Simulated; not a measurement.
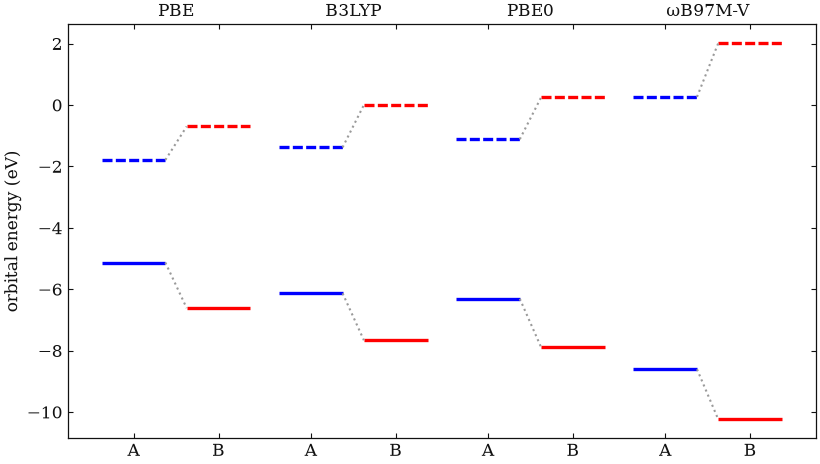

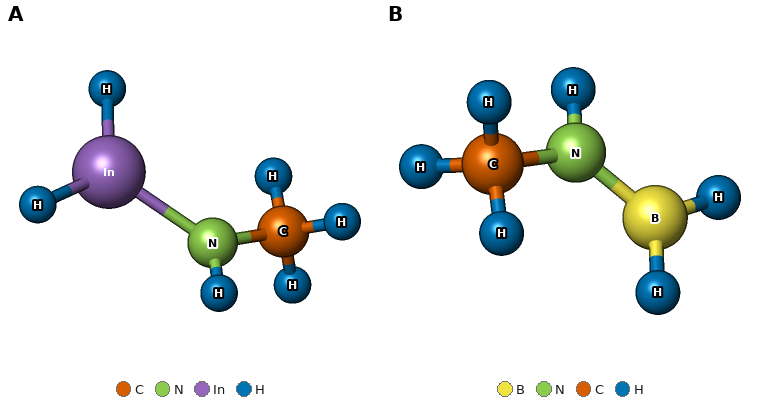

One change: A, CH₆InN (SMILES C[NH][InH2]), becomes B, CH₆BN (SMILES BNC). InH₂ on N is replaced by BH₂. HOMO (solid) and LUMO (dashed) computed in def2-TZVPP at PBE0-D4/def2-TZVP geometries, both minima by their frequencies, gas phase. Empty levels above zero depend strongly on the basis.

### What does the change do to HOMO and LUMO?

PBE: the HOMO falls by 1.48 eV, the LUMO rises by 1.09 eV, and the separation goes from 3.34 to 5.92 eV. B3LYP: the HOMO falls by 1.53 eV, the LUMO rises by 1.38 eV, and the separation goes from 4.75 to 7.66 eV. PBE0: the HOMO falls by 1.58 eV, the LUMO rises by 1.36 eV, and the separation goes from 5.20 to 8.14 eV. ωB97M-V: the HOMO falls by 1.64 eV, the LUMO rises by 1.75 eV, and the separation goes from 8.87 to 12.26 eV.

### Do the functionals agree on the effect?

They agree on the direction for both levels; the HOMO shift lies between −1.64 and −1.48 eV and the LUMO shift between 1.09 and 1.75 eV, while the separations themselves differ by up to 6.3 eV between functionals.

Caveats: core potentials past krypton; spin-orbit coupling is left out, and with In it can shift these values.
